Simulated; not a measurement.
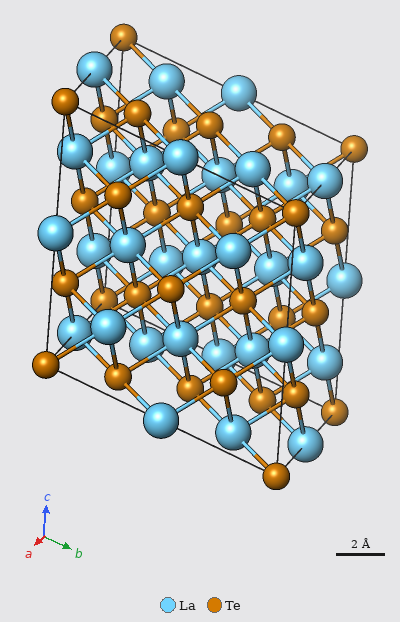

*The structure as given in the input (ball-and-stick view of the cell of the calculation, seen slightly off an axis). An atom can appear more than once, as a periodic image.*

# Single-point calculation, with input and output: LaTe (part 1 of 2)

System: LaTe (Fm-3m, 32 atoms in the cell).
Method: DFT PBEsol, scalar-relativistic, plane waves, PAW, no spin polarisation.

The structure was built on a prototype by a generator; it need not be a known phase. It belongs to a series of runs on one base structure; here: the perfect crystal in a cell of 32 atoms.

**The input**
```yaml
crystal:
  lattice:
    - [6.3932916036, 6.3932916036, -6.3932916036]
    - [-6.3932916036, 6.3932916036, 6.3932916036]
    - [6.3932916036, -6.3932916036, 6.3932916036]
  atoms:
    - { symbol: La, position: [0.25, 0.5, 0.75] }
    - { symbol: La, position: [0.0, 0.5, 0.0] }
    - { symbol: La, position: [0.75, 0.5, 0.25] }
    - { symbol: La, position: [0.25, 0.75, 0.5] }
    - { symbol: La, position: [0.5, 0.5, 0.5] }
    - { symbol: La, position: [0.0, 0.75, 0.75] }
    - { symbol: La, position: [0.75, 0.75, 0.0] }
    - { symbol: La, position: [0.25, 0.0, 0.25] }
    - { symbol: La, position: [0.5, 0.75, 0.25] }
    - { symbol: La, position: [0.0, 0.0, 0.5] }
    - { symbol: La, position: [0.75, 0.0, 0.75] }
    - { symbol: La, position: [0.25, 0.25, 0.0] }
    - { symbol: La, position: [0.5, 0.0, 0.0] }
    - { symbol: La, position: [0.0, 0.25, 0.25] }
    - { symbol: La, position: [0.75, 0.25, 0.5] }
    - { symbol: La, position: [0.5, 0.25, 0.75] }
    - { symbol: Te, position: [0.0, 0.5, 0.5] }
    - { symbol: Te, position: [0.75, 0.5, 0.75] }
    - { symbol: Te, position: [0.5, 0.5, 0.0] }
    - { symbol: Te, position: [0.0, 0.75, 0.25] }
    - { symbol: Te, position: [0.25, 0.5, 0.25] }
    - { symbol: Te, position: [0.75, 0.75, 0.5] }
    - { symbol: Te, position: [0.5, 0.75, 0.75] }
    - { symbol: Te, position: [0.0, 0.0, 0.0] }
    - { symbol: Te, position: [0.25, 0.75, 0.0] }
    - { symbol: Te, position: [0.75, 0.0, 0.25] }
    - { symbol: Te, position: [0.5, 0.0, 0.5] }
    - { symbol: Te, position: [0.0, 0.25, 0.75] }
    - { symbol: Te, position: [0.25, 0.0, 0.75] }
    - { symbol: Te, position: [0.75, 0.25, 0.0] }
    - { symbol: Te, position: [0.5, 0.25, 0.25] }
    - { symbol: Te, position: [0.25, 0.25, 0.5] }
basis:
  ecutwfc: 420
  xc_grid: 2
kpoints:
  mp_grid: { grid: [3, 3, 3], shift: [0.0, 0.0, 0.0] }
hamiltonian:
  xc: pbesol
scf:
  occupations: { method: gaussian, width: 0.05 }
output:
  forces: true
  stress: true
  eigenvalues: true
```

Launch command:
```bash
dft run input.yaml --threads 8 --pin off --max-ram 14336MiB --backend cpu --events-out ev --progress --plain --runs-dir out
```

**The program's output**
```
Engine: dft, aarch64-unknown-linux-gnu
Pseudopotentials: kind: paw
Pseudopotential: La, paw, valence charge 11, recommended cutoff 420 eV (normal), La.paw
Pseudopotential: Te, paw, valence charge 16, recommended cutoff 420 eV (normal), Te.paw
Functional definition: PBEsol
  exchange = pbesol_x
  correlation = pbesol_c
Crystal: 32 atoms, lattice volume = 1045.282 Å³
Basis set: ecut = 420 eV, 20473 PW (Γ), exchange–correlation on 150×150×150 points (8 copies of the dense FFT grid, shifted against one another)
Bands: 260, of which v1, the nominal top of the filled ones, is band 216 counted from 1 (215 counted from 0)
Symmetry: 768 space group operations
Space group: Fm-3m (ITA 225), of the structure as read, at distance tolerance 1.0e-4 Å
k-points: 4 of 27
Non-local potential: La, projectors of the file, l = 0: 3, l = 1: 2, l = 2: 2, l = 3: 3
Non-local potential: Te, projectors of the file, l = 0: 2, l = 1: 2, l = 2: 2, l = 3: 2
PAW form: soft (Blöchl's): semilocal exchange-correlation on the pseudo side does not see the compensation charge
PAW frozen core: La, regenerated for the run's functional, and the local potential with it (the file was generated under x = pbe(κ = 0.804, μ = 0.2195149727645171), c = pbe(β = 0.06672455060314922))
PAW frozen core: Te, regenerated for the run's functional, and the local potential with it (the file was generated under x = pbe(κ = 0.804, μ = 0.2195149727645171), c = pbe(β = 0.06672455060314922))
PAW one-centre angular grid: La, 590 points (default); XC on 64 Gauss nodes
PAW one-centre angular grid: Te, 590 points (default); XC on 64 Gauss nodes
Initial density: superposition of atomic densities (neutral atoms: chi_scale 0, normalization atom), corrected by the library's trained network
Initial wavefunctions: pseudopotential atomic-orbital guess
Functional: x = pbesol(κ = 0.804, μ = 0.12345679012345678), c = pbesol(β = 0.046)
SCF iter   1: F=—  HF=-209055.964966 eV  |F-HF|=—  |Δ(HF+E_count)|=         —  Δρ=2.19e-3  dr2=6.96e-2  ethr=1.77e-3  ⟨swp⟩=9.8  Hψ=4537  notcnv=0
preconditioner: auto → Resta (q_TF=auto, 2.355 Å⁻¹)  ε∞=3.7  [insulator: Δε(μ)=0.107 eV  Ē_g=10.881 eV  σ=0.050 eV  W_gap=0.57  n_scr=224 (ndim 8)  ℏωp=17.8 eV  f_vac=0.000  D(μ)=12.86/eV (n_scr^D=54)  ε∞_Penn≈3.7]
SCF iter   2: F=—  HF=-209055.915855 eV  |F-HF|=—  |Δ(HF+E_count)|=   4.91e-2  Δρ=1.16e-3  dr2=1.79e-2  ethr=1.61e-5  ⟨swp⟩=3.5  Hψ=1862  notcnv=0  defer=118
SCF iter   3: F=—  HF=-209055.913287 eV  |F-HF|=—  |Δ(HF+E_count)|=   2.57e-3  Δρ=2.84e-4  dr2=9.54e-4  ethr=4.14e-6  ⟨swp⟩=2.0  Hψ=1843  notcnv=0  defer=78
automatic band count: iteration 3 solves 250 bands in place of 260: the levels show a gap, and the empty bands left out lie too high to hold charge; the band table lists the bands solved (type scf.n_extra_bands for more)
SCF iter   4: F=—  HF=-209055.913081 eV  |F-HF|=—  |Δ(HF+E_count)|=   2.07e-4  Δρ=1.23e-4  dr2=2.15e-4  ethr=2.21e-7  ⟨swp⟩=2.0  Hψ=1786  notcnv=0  defer=78
SCF iter   5: F=—  HF=-209055.913094 eV  |F-HF|=—  |Δ(HF+E_count)|=   1.33e-5  Δρ=2.57e-5  dr2=5.29e-6  ethr=4.97e-8  ⟨swp⟩=2.0  Hψ=1204  notcnv=0  defer=78
SCF iter   6: F=—  HF=-209055.913629 eV  |F-HF|=—  |Δ(HF+E_count)|=   5.35e-4  Δρ=9.32e-6  dr2=7.71e-7  ethr=1.22e-9  ⟨swp⟩=2.5  Hψ=1823  notcnv=0  defer=78
SCF iter   7: F=-209055.913629 eV  HF=-209055.913629 eV  |F-HF|=1.33e-8  |Δ(HF+E_count)|=   7.21e-8  Δρ=2.10e-6  dr2=3.67e-8  ethr=2.31e-11  ⟨swp⟩=15.8  Hψ=5189  notcnv=0
SCF 1 converged in 7 iterations: F = -209055.913629 eV  dr2 = 3.67e-8
  greatest PAW one-centre occupation: 0.998 electrons in one spin orbital (limit 2), on the Te atom at site 31 (counted from 0), in its partial waves of l = 2
SCF converged after 7 iterations
Free energy (F): -209055.913629 eV
Harris-Foulkes:  -209055.913629 eV  (|F-HF|=1.33e-8)
Internal energy: -209055.897029 eV  (E = F + TS)
E sigma→0 (E₀):  -209055.905329 eV
Entropy (-TS):   -0.016601 eV (-0.519 meV/atom)
Fermi energy:    11.637330 eV
--- Per-component energies (eV) ---
  E_band       = -4394.117410
  E_kinetic    = 5986.620547
  E_local      = -25783.364490  (includes V_loc(G=0)·N_el)
  E_nonlocal   = -3341.821116
  E_hartree    = 14974.212224
  E_xc         = -4199.653174
  E_vxc        = -4040.300459  (∫ρ·V_xc dr)
  E_paw        = -158644.220869  (= ΣΔE_a)
  E_vpaw       = -7163.646343  (= ΣTr[D̂ρ^β])
  E_aug_tail   = -0.003528  (compensation charges beyond the density's cutoff)
  E_ewald      = -38056.375817
  E_core_change = 8.709194  (= ΣΔE_core)
  E_smearing   = -0.016601  (= −TS)
  E_closure    = -0.000000  (closes the sum)
  Σ components = -209055.913629   (vs F -209055.913629, Δ=0.00e0)
--- Forces (eV/Å), atoms counted from 1 ---
  atom   1  La     0.00000000    -0.00000000    -0.00000000
  atom   2  La    -0.00000000     0.00000000     0.00000000
  atom   3  La     0.00000000     0.00000000     0.00000000
  atom   4  La     0.00000000    -0.00000000    -0.00000000
  atom   5  La     0.00000000     0.00000000    -0.00000000
  atom   6  La    -0.00000000     0.00000000    -0.00000000
  atom   7  La    -0.00000000     0.00000000    -0.00000000
  atom   8  La    -0.00000000    -0.00000000    -0.00000000
  atom   9  La    -0.00000000     0.00000000    -0.00000000
  atom  10  La     0.00000000     0.00000000     0.00000000
  atom  11  La     0.00000000    -0.00000000     0.00000000
  atom  12  La    -0.00000000    -0.00000000     0.00000000
  atom  13  La    -0.00000000    -0.00000000    -0.00000000
  atom  14  La    -0.00000000     0.00000000     0.00000000
  atom  15  La    -0.00000000     0.00000000     0.00000000
  atom  16  La     0.00000000    -0.00000000     0.00000000
  atom  17  Te    -0.00000000     0.00000000     0.00000000
  atom  18  Te     0.00000000     0.00000000     0.00000000
  atom  19  Te     0.00000000     0.00000000    -0.00000000
  atom  20  Te     0.00000000    -0.00000000     0.00000000
  atom  21  Te    -0.00000000    -0.00000000    -0.00000000
  atom  22  Te     0.00000000    -0.00000000     0.00000000
  atom  23  Te    -0.00000000     0.00000000    -0.00000000
  atom  24  Te     0.00000000     0.00000000    -0.00000000
  atom  25  Te     0.00000000     0.00000000    -0.00000000
  atom  26  Te     0.00000000     0.00000000     0.00000000
  atom  27  Te    -0.00000000     0.00000000    -0.00000000
  atom  28  Te     0.00000000    -0.00000000    -0.00000000
  atom  29  Te     0.00000000     0.00000000    -0.00000000
  atom  30  Te     0.00000000     0.00000000    -0.00000000
  atom  31  Te     0.00000000     0.00000000     0.00000000
  atom  32  Te     0.00000000     0.00000000     0.00000000
  max |Σ_I F_I| component: 1.18e-25 eV/Å
--- Stress (GPa, compression-positive) ---
       -0.065555      -0.000000      -0.000000
       -0.000000      -0.065555      -0.000000
       -0.000000       0.000000      -0.065555
  P = ⅓ Tr σ = -0.0656 GPa (-0.656 kbar)
--- Band table (eV) ---
  k-point 0: bands = ["-25.7105", "-25.7105", "-25.7105", "-25.7077", "-25.7077", "-25.7077", "-25.7077", "-25.7077", "-25.7077", "-25.7077", "-25.7077", "-25.7077", "-25.7077", "-25.7077", "-25.7077", "-25.7071", "-25.7071", "-25.7071", "-25.7071", "-25.7071", "-25.7071", "-25.7071", "-25.7071", "-25.7071", "-25.7071", "-25.7071", "-25.7071", "-25.7068", "-25.7068", "-25.7063", "-25.7063", "-25.7063", "-25.6827", "-25.6827", "-25.6827", "-25.6824", "-25.6824", "-25.6824", "-25.6820", "-25.6820",
      "-25.6820", "-25.6820", "-25.6820", "-25.6820", "-25.6820", "-25.6820", "-25.6820", "-25.6820", "-25.6820", "-25.6820", "-25.6819", "-25.6819", "-25.6819", "-25.6819", "-25.6819", "-25.6819", "-25.6819", "-25.6819", "-25.6819", "-25.6819", "-25.6819", "-25.6819", "-25.6818", "-25.6818", "-25.6818", "-25.6818", "-25.6818", "-25.6818", "-25.6818", "-25.6818", "-25.6818", "-25.6818", "-25.6818", "-25.6818", "-25.6813", "-25.6813", "-25.6813", "-25.6813", "-25.6813", "-25.6813",
      "-21.6947", "-21.6680", "-21.6680", "-21.6680", "-21.6680", "-21.6680", "-21.6680", "-21.6680", "-21.6680", "-21.6680", "-21.6680", "-21.6680", "-21.6680", "-21.6554", "-21.6554", "-21.6554", "-5.7195", "-5.7195", "-5.7195", "-5.7195", "-5.7195", "-5.7195", "-5.7195", "-5.7195", "-5.7195", "-5.7195", "-5.7195", "-5.7195", "-5.6655", "-5.6655", "-5.6655", "-5.4898", "-5.4898", "-5.4898", "-5.4898", "-5.4898", "-5.4898", "-5.4898", "-5.4898", "-5.4898",
      "-5.4898", "-5.4898", "-5.4898", "-5.4739", "-5.4739", "-5.4739", "-5.4739", "-5.4739", "-5.4739", "-5.3590", "-5.3590", "-5.3590", "-5.3590", "-5.3590", "-5.3590", "-5.3590", "-5.3590", "-5.3590", "-5.3590", "-5.3590", "-5.3590", "-5.3462", "-5.3462", "-5.3462", "-0.7195", "-0.3666", "-0.3666", "-0.3666", "0.1648", "0.1648", "0.1648", "0.1648", "0.1648", "0.1648", "0.1648", "0.1648", "0.1648", "0.1648", "0.1648", "0.1648",
      "6.8776", "6.8776", "6.8776", "6.8776", "6.8776", "6.8776", "6.8776", "6.8776", "6.8776", "6.8776", "6.8776", "6.8776", "7.8461", "7.8461", "7.8461", "7.8461", "7.8461", "7.8461", "7.8461", "7.8461", "7.8461", "7.8461", "7.8461", "7.8461", "8.0290", "8.0290", "8.0290", "8.3088", "8.3088", "8.3088", "8.3088", "8.3088", "8.3088", "8.3088", "8.3088", "8.3088", "8.3088", "8.3088", "8.3088", "8.9711",
      "8.9711", "8.9711", "8.9711", "8.9711", "8.9711", "9.3727", "9.3727", "9.3727", "9.9850", "9.9850", "9.9850", "11.6267", "11.6267", "11.6267", "12.3043", "12.3043", "12.3043", "12.3043", "12.3043", "12.3043", "12.3043", "12.3043", "12.3043", "12.3043", "12.3043", "12.3043", "12.3226", "12.3226", "12.5026", "12.5026", "12.5026", "12.5026", "12.5026", "12.5026", "12.5026", "12.5026", "12.5026", "12.5026", "12.5026", "12.5026",
      "12.7231", "12.7502", "12.7502", "12.7502", "12.7502", "12.7502", "12.7502", "12.7502", "12.7502", "12.7502"]
```

Time and hardware: the PBEsol single point behind this (32 atoms in its input) took 12 s of wall time on 8 threads of Arm Neoverse V2, with a peak memory of 5.3 GiB. The host was shared, so the time is rough. The program was a development build.
